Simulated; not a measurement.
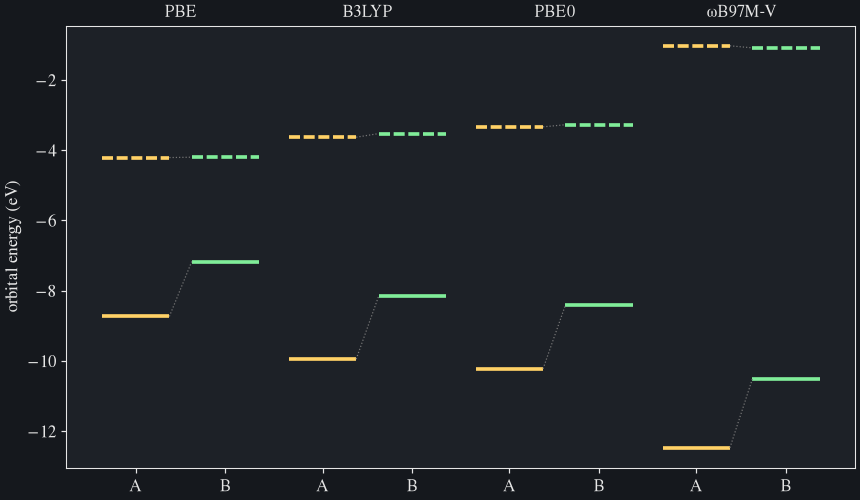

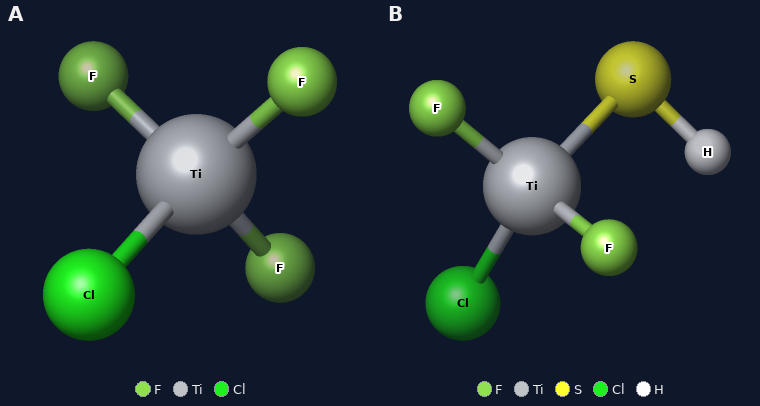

One change: A, TiClF₃ (SMILES [F][Ti]([F])([F])[Cl]), becomes B, TiHSClF₂ (SMILES [F][Ti]([F])([SH])[Cl]). F on Ti is replaced by SH. HOMO (solid) and LUMO (dashed) computed in def2-TZVPP at PBE0-D4/def2-TZVP geometries, both minima by their frequencies, gas phase.

**What does the change do to HOMO and LUMO?**

PBE: the HOMO rises by 1.57 eV, the LUMO hardly moves, and the separation goes from 4.53 to 2.97 eV. B3LYP: the HOMO rises by 1.79 eV, the LUMO rises by 0.10 eV, and the separation goes from 6.32 to 4.63 eV. PBE0: the HOMO rises by 1.82 eV, the LUMO rises by 0.06 eV, and the separation goes from 6.89 to 5.13 eV. ωB97M-V: the HOMO rises by 1.96 eV, the LUMO falls by 0.06 eV, and the separation goes from 11.45 to 9.43 eV.

**Do the functionals agree on the effect?**

Not on every direction; the HOMO shift lies between 1.57 and 1.96 eV and the LUMO shift between −0.06 and 0.10 eV, while the separations themselves differ by up to 6.9 eV between functionals.
